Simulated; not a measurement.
# How settings change the result for liquid aqueous KCl at 333 K (171 atoms), part 3 of 3

Aim: see how far forces, energy, pressure and gap of liquid aqueous KCl at 333 K (171 atoms) move when the settings change, and what each change costs. A setting counts as converged where the r.m.s. difference of forces stays under 1 % of the r.m.s. force.

Kohn-Sham DFT, PBE, PAW (set soft_2), plane waves.

The cell: 53 O, 106 H, 6 K and 6 Cl. The network of contacts between molecules at the start is that of the classical potential that made the cell. The functional has no dispersion term. Only the Γ point is sampled in the main run, in a cell whose shortest periodic width is 12 Å.

So far. Step 8 (Support functions low): Forces differ from the reference by 12 meV/Å r.m.s., 2.3 % of their size, over a tolerance of 1 %; the energy by -5.4 meV/atom and the pressure by -0.066 GPa. It took 82 s and 11 cycles; the reference's time can't be set against it, since the two runs asked for unlike analyses. Step 9 (With scf.n_extra_bands = 16): Forces differ from the reference by 0.019 meV/Å r.m.s., 0.0035 % of their size, well within a tolerance of 1 %.

## 11. The reference in detail

The comparisons rest on this run, so its electronic structure is set out here.

Length of the force by element:

| element | coordination | atoms | mean length of the force (eV/Å) | spread | least | most |
| --- | --- | --- | --- | --- | --- | --- |
| Cl | all | 6 | 0.436 | 0.134 | 0.244 | 0.613 |
| H | all | 106 | 0.985 | 0.271 | 0.391 | 1.59 |
| K | all | 6 | 0.310 | 0.155 | 0.140 | 0.629 |
| O | all | 53 | 0.692 | 0.292 | 0.129 | 1.36 |

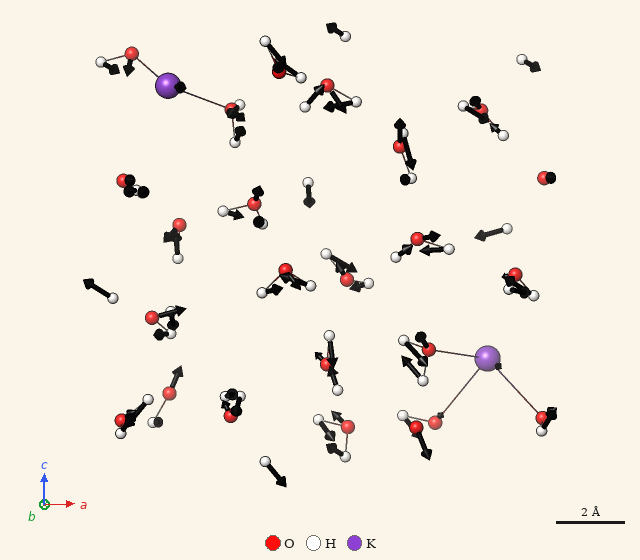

Forces as arrows; the longest in the cell is 1.59 eV/Å. Drawn is a slice 4 Å thick, seen along the normal of the ac plane. Bonds to atoms that aren't drawn are left out.

Löwdin charges by element (they lack the spilled electrons, 0.029 e an atom on average):

```csv
element,coordination,atoms,mean charge (e),spread,least,most
Cl,all,6,-0.565,0.0389,-0.635,-0.507
H,all,106,0.382,0.0134,0.345,0.418
K,all,6,0.837,0.0069,0.831,0.850
O,all,53,-0.701,0.032,-0.785,-0.619
```

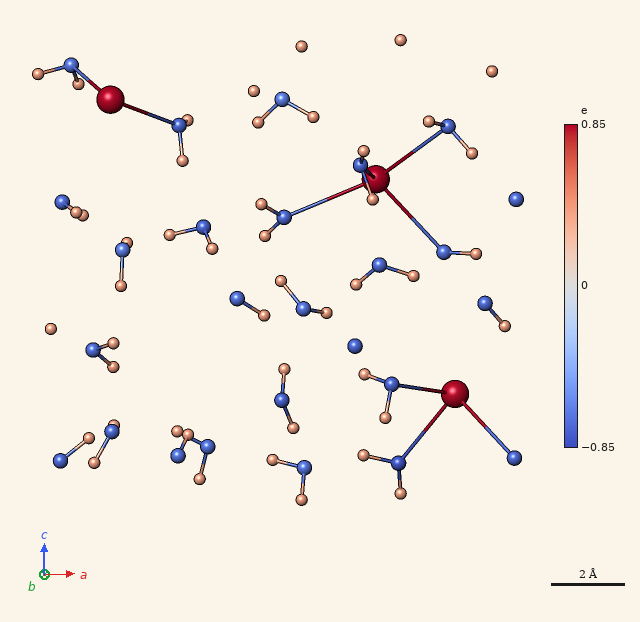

Atoms coloured by Löwdin charge. Drawn is a slice 4 Å thick, seen along the normal of the ac plane. Bonds to atoms that aren't drawn are left out.

Density of states as counts of states in windows of 1 eV (from the Fermi level), total and the larger projections:

```csv
from (eV),to (eV),total,O p,H s,Cl p,O s,K p
-18,-17,8.8,0.2,2.0,0.0,6.5,0.0
-17,-14,0.0,0.0,0.0,0.0,0.0,0.0
-14,-13,5.7,0.0,0.3,0.0,0.1,0.1
-13,-12,6.3,0.0,0.2,0.0,0.0,0.1
-12,-11,20.5,0.2,0.0,0.0,0.0,20.2
-11,-10,15.5,0.2,0.0,0.0,0.0,15.2
-10,-9,0.0,0.0,0.0,0.0,0.0,0.0
-9,-8,6.1,4.2,1.8,0.0,0.0,0.0
-8,-7,53.9,36.7,15.8,0.3,0.1,0.1
-7,-6,45.3,31.1,13.1,0.3,0.1,0.1
-6,-5,0.9,0.6,0.2,0.0,0.0,0.0
-5,-4,24.1,18.6,2.4,0.3,2.4,0.0
-4,-3,46.3,36.5,3.4,1.2,4.4,0.1
-3,-2,44.3,38.3,1.6,1.1,2.6,0.0
-2,-1,81.8,64.0,0.6,15.7,0.4,0.1
-1,0,50.4,34.6,0.3,14.9,0.1,0.0
0,1,0.9,0.8,0.0,0.0,0.0,0.0
1,3,0.0,0.0,0.0,0.0,0.0,0.0
3,4,2.0,0.1,0.9,0.0,0.4,0.0
4,5,4.3,0.4,2.3,0.1,0.6,0.0
```

With fixed occupations the program's Fermi level is the highest filled level; weight inside the gap is the broadening of levels at its edges.

Between -26 and -18 eV lie 97 more states.

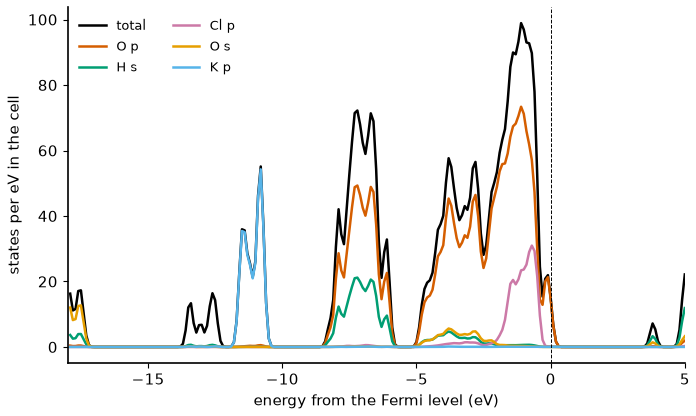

Total and projected density of states, with the broadening of the input.

The levels nearest the highest filled one (over half full), pooled over k-points and spins:

```
level less the highest filled one (eV)  occupation
                                -0.520           2
                                -0.507           2
                                -0.220           2
                                -0.175           2
                                -0.104           2
                                     0           2
                                  3.81           0
                                  4.93           0
                                  5.00           0
                                  5.06           0
                                  5.16           0
                                  5.29           0
```

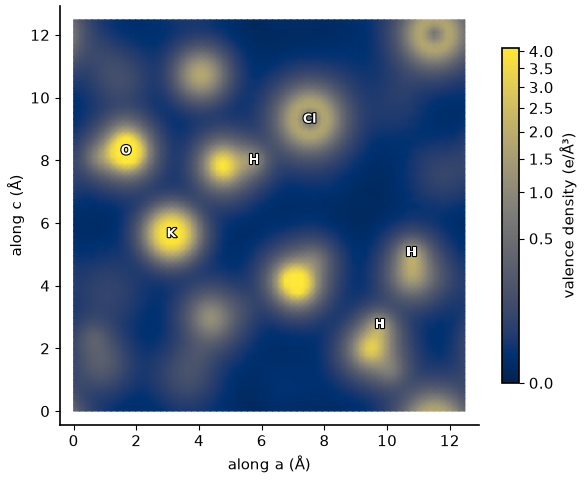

Valence density in the ac plane at fractional y = 0.111, with atoms of H and O and K and Cl within 0.2 Å of it. It is the smooth field of the valence electrons, not physical close to the nuclei. The map starts off the cell's origin, so that atoms lie inside it. The colour scale is stretched toward low values.

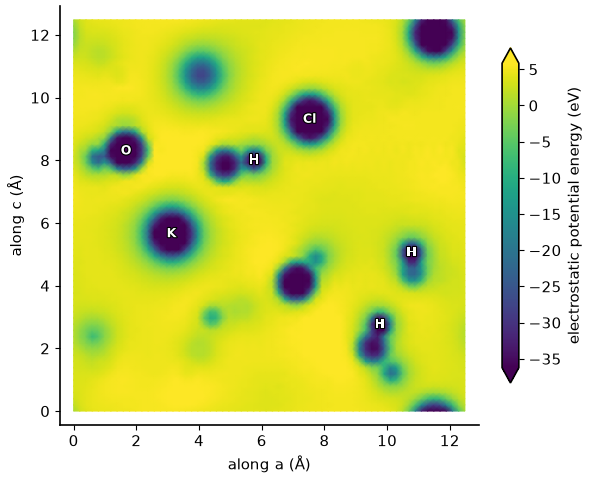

Electrostatic potential energy in the ac plane at fractional y = 0.111, with atoms of H and O and K and Cl within 0.2 Å of it. With pseudopotentials it is smooth inside the atoms' cores, unlike the true potential. The map starts off the cell's origin, so that atoms lie inside it.

Mean Löwdin charges: Cl -0.56, H +0.38, K +0.84, O -0.70 e (they miss 0.96 % of the electrons, so they add up to more than the cell's charge). The largest share in the top eV of filled states is O p (70 % of the projected weight), and in the lowest eV of empty states H s (53 % of the projected weight).

## 12. Distances and neighbours

These statistics describe the geometry on which the runs were made.

Density 1.20 g/cm³, 11.37 Å³ an atom.

g(r), total and by pair (bins of 0.2 Å):

| r (Å) | total | H-H | H-O | H-Cl | H-K | O-O | O-Cl |
| --- | --- | --- | --- | --- | --- | --- | --- |
| 0.90 | 3.28 | 0.00 | 8.55 | 0.00 | 0.00 | 0.00 | 0.00 |
| 1.10 | 2.37 | 0.00 | 6.15 | 0.00 | 0.00 | 0.00 | 0.00 |
| 1.30 | 0.00 | 0.00 | 0.00 | 0.00 | 0.00 | 0.00 | 0.00 |
| 1.50 | 0.00 | 0.00 | 0.00 | 0.00 | 0.00 | 0.00 | 0.00 |
| 1.70 | 1.49 | 2.81 | 1.08 | 0.00 | 0.00 | 0.00 | 0.00 |
| 1.90 | 0.53 | 0.34 | 0.94 | 0.97 | 0.00 | 0.00 | 0.00 |
| 2.10 | 0.58 | 0.81 | 0.41 | 2.43 | 0.00 | 0.00 | 0.00 |
| 2.30 | 0.66 | 1.34 | 0.11 | 2.33 | 0.00 | 0.00 | 0.00 |
| 2.50 | 0.53 | 0.91 | 0.26 | 1.14 | 0.00 | 0.08 | 0.00 |
| 2.70 | 0.78 | 0.85 | 0.36 | 0.52 | 0.33 | 2.26 | 0.00 |
| 2.90 | 1.02 | 0.79 | 0.89 | 0.14 | 1.62 | 1.91 | 1.12 |
| 3.10 | 1.13 | 0.83 | 1.42 | 0.37 | 1.50 | 0.85 | 2.54 |
| 3.30 | 1.16 | 0.88 | 1.39 | 0.33 | 2.11 | 1.07 | 2.25 |
| 3.50 | 1.21 | 1.00 | 1.35 | 1.48 | 1.41 | 1.35 | 1.41 |
| 3.70 | 1.05 | 1.12 | 1.01 | 1.45 | 1.59 | 0.80 | 0.54 |
| 3.90 | 1.25 | 1.41 | 1.19 | 1.12 | 1.61 | 1.12 | 0.79 |
| 4.10 | 1.01 | 1.04 | 0.99 | 1.45 | 0.94 | 1.04 | 0.43 |
| 4.30 | 1.01 | 0.86 | 1.07 | 1.12 | 0.59 | 1.22 | 1.83 |
| 4.50 | 0.97 | 1.01 | 0.94 | 1.14 | 0.90 | 0.84 | 1.67 |
| 4.70 | 0.91 | 0.94 | 0.87 | 0.66 | 1.09 | 1.07 | 0.66 |
| 4.90 | 0.99 | 1.00 | 1.00 | 1.11 | 0.76 | 0.76 | 1.42 |
| 5.10 | 0.94 | 1.00 | 0.86 | 1.03 | 1.08 | 0.85 | 1.12 |
| 5.30 | 1.01 | 0.97 | 0.96 | 1.12 | 1.17 | 1.12 | 1.04 |
| 5.50 | 0.98 | 0.89 | 1.08 | 1.04 | 0.89 | 0.85 | 0.96 |
| 5.70 | 1.01 | 1.03 | 0.97 | 0.86 | 1.39 | 0.95 | 0.90 |
| 5.90 | 0.94 | 0.98 | 0.92 | 0.73 | 1.09 | 0.93 | 0.77 |
| 6.10 | 0.98 | 0.98 | 0.92 | 1.11 | 1.14 | 1.07 | 1.11 |

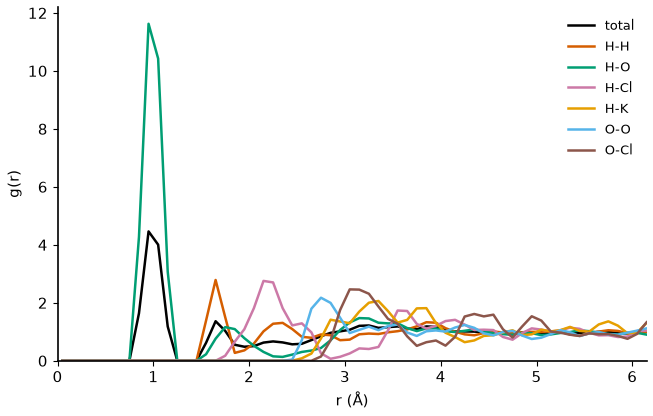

Pair distribution functions, lightly smoothed.

Bonds by pair of elements; cutoffs follow the first minimum of g(r), held within bounds set by covalent radii, and pairs that aren't listed don't count as bonded:

```csv
pair A-B,cutoff (Å),bonds,mean length (Å),spread (Å),shortest (Å),B about A,A about B
H-O,1.21,106,1,0,1,1,2
O-K,3.27,31,2.88,0.162,2.58,0.585,5.17
Cl-K,3.62,5,3.15,0.073,3.03,0.833,0.833
```

The cutoff for O-K falls short of the minimum of g(r), so counts run low and odd coordinations can be artefacts.

How many atoms have how many bonded neighbours:

```
element   mean  0    1   2   3  4  5  6  7
     Cl  0.833  2    3   1   0  0  0  0  0
      H      1  0  106   0   0  0  0  0  0
      K      6  0    0   0   0  0  1  4  1
      O   2.58  0    0  25  25  3  0  0  0
```

Hydrogen bonds between water molecules (O–O under 3.5 Å, H–O···O angle under 30°):

| hydrogen bonds to other water | molecules |
| --- | --- |
| 0 | 2 |
| 1 | 9 |
| 2 | 17 |
| 3 | 16 |
| 4 | 7 |
| 5 | 1 |
| 6 | 1 |

First shells of the ions:

```
ion  count                 shell  mean number
  K      6  water O within 3.6 A         6.17
```

The 53 water molecules hold 2.45 hydrogen bonds each to other water on average, with a mean O–O distance of 2.85 Å. Ion shells in this frame: K 6.2 (water O within 3.6 Å).

A closer look about H95, which bears the longest force: 15 atoms, nearest first, numbered in the order of the input, with positions taken from that point.

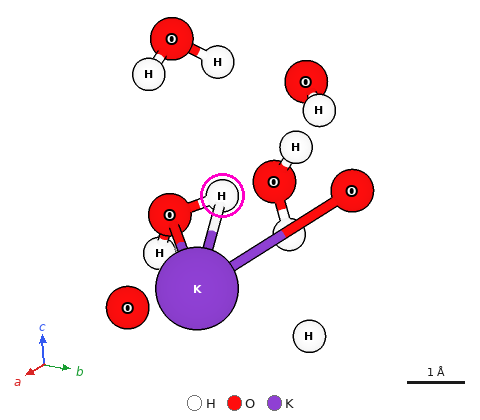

The atoms of the table, within 3.2 Å (arrows a, b, c point along x, y, z); some may hide others; the central atom is ringed.

```csv
atom,x,y,z,distance (Å),bonds,Löwdin charge (e),Fx,Fy,Fz (eV/Å)
H95,0.00,0.00,0.00,0.00,1,0.37,0.69,-1.23,-0.73
O94,0.70,-0.68,-0.22,1.00,3,-0.74,-0.27,0.98,0.42
H96,0.49,-1.09,-1.11,1.63,1,0.38,-0.64,0.26,0.75
H135,-2.20,0.17,0.14,2.21,1,0.37,0.12,-0.14,-0.98
H90,-0.94,1.57,1.56,2.40,1,0.39,-0.51,0.29,-0.18
O133,-2.30,-0.42,-0.66,2.43,2,-0.73,-0.26,0.11,0.26
H134,-1.96,0.05,-1.47,2.45,1,0.38,-0.21,0.18,0.70
H108,-0.24,-0.07,2.48,2.49,1,0.38,0.46,-0.46,0.39
O88,-1.62,0.87,1.74,2.53,2,-0.67,-0.28,-0.19,0.46
O31,-0.07,2.75,0.54,2.80,2,-0.72,0.71,0.10,0.19
K160,2.56,1.06,-0.65,2.84,5,0.83,0.20,0.13,-0.15
H84,0.09,1.73,-2.38,2.95,1,0.38,0.61,0.20,-0.76
H107,1.31,-0.52,2.74,3.09,1,0.40,-0.90,-0.06,-0.04
O106,0.36,-0.62,3.06,3.14,2,-0.70,0.66,0.36,0.07
O13,0.23,-2.04,-2.41,3.17,2,-0.66,0.35,-0.84,-0.92
```

The column of bonds counts only the pairs H-O within 1.21 Å, O-K within 3.27 Å, Cl-K within 3.62 Å; other neighbours, such as metal atoms beside each other in a compound, aren't counted, and periodic images can show an atom twice.

## 13. Outcome

| Property | Result |
| --- | --- |
| free energy per atom | -277.7932 eV/atom |
| pressure | -1.545 GPa |
| r.m.s. force component | 0.527 eV/Å |
| gap (highest filled to lowest empty level) | 3.813 eV |
| wall time of the 8 DFT runs | 10 min |

**Reading.** Tightening the reference moves its forces by 1.6 % with a cutoff of 600 eV and 0.13 % with the k-mesh 2×2×2, so it isn't converged in the basis. Of the other numerical variants, scf.n_extra_bands = 16 (0.0035 %) stays within 1 % of the reference; support functions low (2.3 %) lies over 1 %. Among the changes of functional, dispersion, potentials or spin set against this reference, functional RPBE moves the forces most, by 62 meV/Å r.m.s. (12 %). At 171 atoms the run with support functions low takes roughly 3.5 times the time of plane waves (whose run also made extra analyses, so the like-for-like ratio is larger), in 11 SCF cycles against 9. Differences between support functions and plane waves include what basis error the plane-wave run still has.

The highest filled and lowest empty levels differ by 3.81 eV (at Γ alone); a semilocal functional tends to put such gaps too low. In a disordered cell it changes from sample to sample and from frame to frame. The 53 water molecules hold 2.45 hydrogen bonds each to other water on average, with a mean O–O distance of 2.85 Å.

**Limits.** The force components of 0.53 eV/Å r.m.s. come partly from thermal motion and partly from the difference between the classical potential and DFT, above all in bond lengths inside molecules. The pressure of -1.5 GPa is that of one thermal frame, in which the classical model's bond lengths enter as well as the volume, without the kinetic term and with the strain of bonds inside molecules.

Wall times in the study that this comes from, which may hold more runs than are used here (SCF and DOS, K6H106Cl6O53, 171 atoms), all on 8 threads of Arm Neoverse V1, shared host:

| level | k-mesh | cutoff | runs | wall time |
| --- | --- | --- | --- | --- |
| PBE | 1×1×1 | 420 eV | 2 | 14 to 24 s each |
| PBE | 1×1×1 | 1380 eV | 1 | 3.3 min |
| PBE | 2×2×2 | 420 eV | 1 | 3.6 min |
| RPBE | 1×1×1 | 420 eV | 1 | 19 s |
| – | 1×1×1 | 420 eV | 1 | 27 s |
| PBE | 1×1×1 | 600 eV | 1 | 29 s |
| PBE, low-accuracy support functions | 1×1×1 | 420 eV | 1 | 82 s |

[Logs are printed without paths, hosts, clocks, repeated set-up lines and the standing remarks that a program may print on its own settings, such as how far it seeks lower states.]

[Hosts, paths, dates, database ids (printed as entryN), source tags and the programs' standing remarks are cut or masked in the printed files.]
